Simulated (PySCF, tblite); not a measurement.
**2(3h)-furanone (C₄H₄O₂): isotopologues and vibrational averages**

Aim: rotational constants, zero-point energies and shieldings of isotopologues of 2(3h)-furanone (C₄H₄O₂) (`O=C1CC=CO1`).

Programs: PySCF 2.14.0 with density-fitted response routines of our own, and tblite 0.8.0. All values are computed, except where a source is named. Atoms count from 0 throughout.

### Step 1. The molecule as given

10 atoms, charge 0, multiplicity 1; geometry from: force field or distance geometry start.

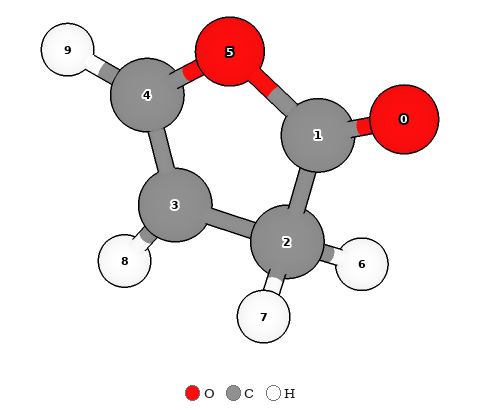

The starting geometry (oxygen red, carbon grey, hydrogen white), atoms numbered.

### Step 2. GFN2-xTB relaxation, lowest of a short conformer search

Job settings and geometry (Å):

```
{"job": {"xc": "GFN2-xTB", "basis": "xTB", "kind": "relax"}, "charge": 0, "multiplicity": 1}
O     -2.201500     1.221700     0.078200
C     -1.079800     0.764100     0.028000
C     -0.618800    -0.685100    -0.130700
C      0.824000    -0.570400    -0.083900
C      1.209900     0.635200     0.206600
O      0.085100     1.475600     0.242400
H     -1.102200    -1.335700     0.593000
H     -0.860100    -0.963000    -1.179600
H      1.532500    -1.459000    -0.146400
H      2.246400     0.935200     0.302200
```

Run with:

```console
$ OMP_NUM_THREADS=1 python ens_run.py task.json out
```

The driver reads the study from task.json and runs its stages one after another.

The log of the run:

```text
step      E/eV     max force
  0    -509.02973    4.145
  1    -509.22190    2.058
  2    -509.30481    1.116
  3    -509.36699    1.126
  4    -509.41205    0.905
  5    -509.42723    0.400
  6    -509.44021    0.469
  7    -509.45608    0.280
  8    -509.45798    0.150
  9    -509.45877    0.086
 10    -509.45907    0.059
 11    -509.45924    0.040
 12    -509.45936    0.045
 13    -509.45952    0.067
 14    -509.45969    0.064
 15    -509.45980    0.030
 16    -509.45986    0.023
 17    -509.45992    0.029
 18    -509.45998    0.038
 19    -509.46004    0.028
 20    -509.46009    0.019
 21    -509.46013    0.019
 22    -509.46018    0.033
 23    -509.46023    0.031
 24    -509.46027    0.016
 25    -509.46030    0.012
 26    -509.46032    0.017
 27    -509.46033    0.016
 28    -509.46035    0.011
 29    -509.46036    0.011
 30    -509.46037    0.013
 31    -509.46037    0.014
 32    -509.46038    0.008
 33    -509.46038    0.003
```

Relaxing gained 0.431 eV and moved the atoms by 0.09 Å on average (rms).

### Step 3. Tight optimisation and Hessian

Job settings and geometry (Å):

```
{"job": {"xc": "B3LYP", "basis": "pcSseg-1", "grid": 2, "temperatures": [100, 500], "kind": "geom"}, "charge": 0, "multiplicity": 1}
O     -2.103060     1.248115     0.060733
C     -1.014065     0.758315     0.052073
C     -0.627389    -0.694435    -0.180729
C      0.858644    -0.634976    -0.060713
C      1.198576     0.622986     0.190509
O      0.122739     1.471937     0.263617
H     -1.099062    -1.336087     0.565725
H     -0.972047    -1.025945    -1.161904
H      1.515208    -1.474518    -0.163264
H      2.155987     1.083225     0.343843
```

The log of the run:

```text
step   0  E = -8305.9110534 eV  max force = 0.97281
step   1  E = -8305.9443501 eV  max force = 0.11059
step   2  E = -8305.9448810 eV  max force = 0.01164
step   3  E = -8305.9448898 eV  max force = 0.00247
step   4  E = -8305.9448899 eV  max force = 0.00010
step   5  E = -8305.9448899 eV  max force = 0.00010
harmonic wavenumbers (cm-1): 175.8 443.3 492.0 568.0 674.2 727.6 810.8 842.6 923.7 961.6 979.8 1055.5 1097.9 1159.4 1167.8 1280.7 1364.2 1428.8 1670.2 1883.7 3036.2 3068.2 3230.8 3255.7
```

Run time: 8.2 min. Hardware: 1 thread of Arm Neoverse V1, shared host; peak memory 0.62 GiB.

### Step 4. Displacements along the modes, parent

Job settings and geometry (Å):

```
{"job": {"xc": "B3LYP", "basis": "pcSseg-1", "grid": 2, "temperatures": [100, 500], "kind": "vib", "mass_numbers": [16, 12, 12, 12, 12, 16, 1, 1, 1, 1]}, "charge": 0, "multiplicity": 1}
O     -2.114885     1.258570     0.061390
C     -1.034343     0.753971     0.049956
C     -0.626936    -0.698734    -0.181357
C      0.867118    -0.643585    -0.061596
C      1.205979     0.616910     0.189881
O      0.126843     1.486380     0.266860
H     -1.116807    -1.337575     0.564453
H     -0.989742    -1.026968    -1.163690
H      1.550038    -1.477212    -0.161142
H      2.168266     1.086861     0.345134
```

The log of the run:

```text
mode    cm-1    km/mol   phi_rrr   E(+)/cm-1  E(-)/cm-1
  1    175.82     1.86      -0.9      32.75      32.59
  2    443.32    13.50      -0.4      80.88      80.90
  3    492.03     2.00       8.9      88.95      88.34
  4    568.00    20.50       0.7     102.79     102.82
  5    674.18     7.56      14.7     121.87     120.83
  6    727.59    45.65       1.5     134.66     134.45
  7    810.83    20.20    -140.5     141.02     151.17
  8    842.56    28.33      65.7     154.11     149.35
  9    923.66     1.11      -0.6     168.53     168.47
 10    961.64     0.07       0.2     173.32     173.38
 11    979.84    25.20    -142.8     171.55     181.83
 12   1055.50   132.96     110.9     194.20     186.21
 13   1097.86   102.11     -56.8     195.66     199.80
 14   1159.40     4.60       2.0     209.31     209.10
 15   1167.81    66.84     100.4     214.27     207.01
 16   1280.67    23.59      -1.6     231.02     231.08
 17   1364.21     4.43       7.4     246.28     245.61
 18   1428.85    15.75      56.7     259.40     255.27
 19   1670.17    27.88    -399.2     286.84     315.53
 20   1883.67   380.63     568.6     360.47     319.56
 21   3036.15     2.54    1332.2     597.07     501.33
 22   3068.17     0.69      -0.3     555.30     555.28
 23   3230.82     1.17     974.0     619.90     549.97
 24   3255.66     1.30    1485.3     642.70     535.97
```

Wall time 8.8 min (1 thread of Arm Neoverse V1, shared host); peak memory 0.62 GiB.

### Step 5. Displacements along the modes, 13C at atom 1

Changed since step 4:

```diff
@@ -1,2 +1,2 @@
-{"job": {"xc": "B3LYP", "basis": "pcSseg-1", "grid": 2, "temperatures": [100, 500], "kind": "vib", "mass_numbers": [16, 12, 12, 12, 12, 16, 1, 1, 1, 1]}, "charge": 0, "multiplicity": 1}
+{"job": {"xc": "B3LYP", "basis": "pcSseg-1", "grid": 2, "temperatures": [100, 500], "kind": "vib", "mass_numbers": [16, 13, 12, 12, 12, 16, 1, 1, 1, 1]}, "charge": 0, "multiplicity": 1}
 O     -2.114885     1.258570     0.061390
```

The log of the run:

```text
mode    cm-1    km/mol   phi_rrr   E(+)/cm-1  E(-)/cm-1
  1    175.75     1.87      -0.9      32.73      32.57
  2    442.15    12.62       0.4      80.71      80.69
  3    490.72     2.06       8.9      88.72      88.11
  4    558.61    21.47       0.6     101.02     101.05
  5    670.00     6.61      16.0     121.17     120.03
  6    727.49    45.31      -1.5     134.41     134.62
  7    809.00    19.64    -140.0     140.71     150.82
  8    837.92    33.74      78.4     153.75     148.08
  9    923.26     1.14      -0.6     168.41     168.35
 10    954.32     0.06      -0.2     172.07     172.02
 11    979.70    25.35    -143.6     171.50     181.83
 12   1047.30   152.81     -19.3     187.96     189.36
 13   1083.54    68.08      63.0     197.46     192.88
 14   1154.86     4.23       2.1     208.52     208.31
 15   1166.39    72.41     -99.2     206.80     213.97
 16   1280.17    21.84       2.4     231.02     230.91
 17   1361.33     3.27      -9.5     245.03     245.85
 18   1428.82    16.07     -56.6     255.27     259.39
 19   1670.08    27.66    -399.5     286.82     315.52
 20   1836.61   357.85     555.0     351.47     311.54
 21   3036.15     2.53    1332.2     597.07     501.33
 22   3068.17     0.69      -0.3     555.30     555.28
 23   3230.82     1.16     973.8     619.89     549.98
 24   3255.66     1.33    1485.3     642.70     535.97
```

Run time: 8.7 min. Hardware: 1 thread of Arm Neoverse V1, shared host; peak memory 0.62 GiB.

### Step 6. Vibrational averages by isotopologue

Job settings and geometry (Å):

```
{"job": {"xc": "B3LYP", "basis": "pcSseg-1", "grid": 2, "temperatures": [100, 500], "kind": "iso"}, "charge": 0, "multiplicity": 1}
O     -2.114885     1.258570     0.061390
C     -1.034343     0.753971     0.049956
C     -0.626936    -0.698734    -0.181357
C      0.867118    -0.643585    -0.061596
C      1.205979     0.616910     0.189881
O      0.126843     1.486380     0.266860
H     -1.116807    -1.337575     0.564453
H     -0.989742    -1.026968    -1.163690
H      1.550038    -1.477212    -0.161142
H      2.168266     1.086861     0.345134
```

The log of the run:

```text
parent
  Be/MHz 8307.827 3866.017 2682.027
  B0/MHz 8244.291 3840.316 2663.366
  ZPE/cm-1 16149.2
  <sigma>(0 K)/ppm -127.611 -2.587 140.868 65.396 22.123 22.816 27.944 27.944 25.627 24.257
13C at atom 1
  Be/MHz 8307.401 3848.401 2673.492
  B0/MHz 8244.469 3822.967 2655.031
  ZPE/cm-1 16094.4
  <sigma>(0 K)/ppm -127.383 -2.543 140.880 65.391 22.127 22.947 27.945 27.945 25.627 24.257
```

Rotational constants (MHz) at equilibrium and in the ground state:

| isotopologue | Be | B0 | zero-point change (cm⁻¹) |
| --- | --- | --- | --- |
| parent | 8307.8, 3866.0, 2682.0 | 8244.3, 3840.3, 2663.4 | 0.0 |
| 13C at atom 1 | 8307.4, 3848.4, 2673.5 | 8244.5, 3823.0, 2655.0 | -54.8 |

Shieldings of the first species (ppm): at equilibrium, the vibrational parts at 0 K, and the averages:

| atom | equilibrium | anharmonic | harmonic | 0 K | 100 K | 500 K |
| --- | --- | --- | --- | --- | --- | --- |
| O0 | -118.76 | -2.29 | -6.56 | -127.61 | -127.89 | -133.04 |
| C1 | -0.63 | -0.68 | -1.28 | -2.59 | -2.62 | -3.19 |
| C2 | 145.10 | -1.00 | -3.22 | 140.87 | 140.85 | 140.27 |
| C3 | 69.89 | -1.02 | -3.48 | 65.40 | 65.39 | 64.88 |
| C4 | 25.60 | -1.26 | -2.22 | 22.12 | 22.10 | 21.51 |
| O5 | 34.13 | -4.40 | -6.91 | 22.82 | 22.82 | 21.38 |
| H6 | 28.59 | -0.11 | -0.54 | 27.94 | 27.94 | 27.91 |
| H7 | 28.59 | -0.11 | -0.54 | 27.94 | 27.94 | 27.91 |
| H8 | 26.08 | -0.07 | -0.38 | 25.63 | 25.63 | 25.59 |
| H9 | 24.75 | -0.11 | -0.38 | 24.26 | 24.26 | 24.21 |

Isotope effects on the shieldings at 0 K (ppb; positive means more shielded):

| atom | 13C at atom 1 |
| --- | --- |
| O0 | 228 |
| C1 | 43 |
| C2 | 12 |
| C3 | -5 |
| C4 | 5 |
| O5 | 132 |
| H6 | 0 |
| H7 | 0 |
| H8 | 0 |
| H9 | 0 |

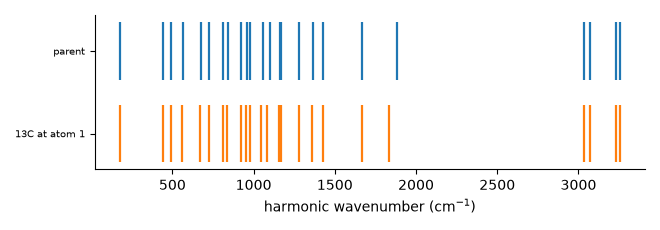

Harmonic wavenumbers of each isotopologue.

### Step 7. Summary of results

| quantity | value |
| --- | --- |
| point group | Cs |
| B0 of the first species | 8244.3, 3840.3, 2663.4 MHz |
| zero-point energy | 16149 cm⁻¹ |
| zero-point change of σ(O5) | -11.31 ppm |

Zero-point motion changes the shielding of O5 most, by -11.31 ppm. The largest secondary isotope effect is 228 ppb on O0, 1 bond from the change (13C at atom 1). The job flags a low mode; perturbation theory is less sure for low modes.
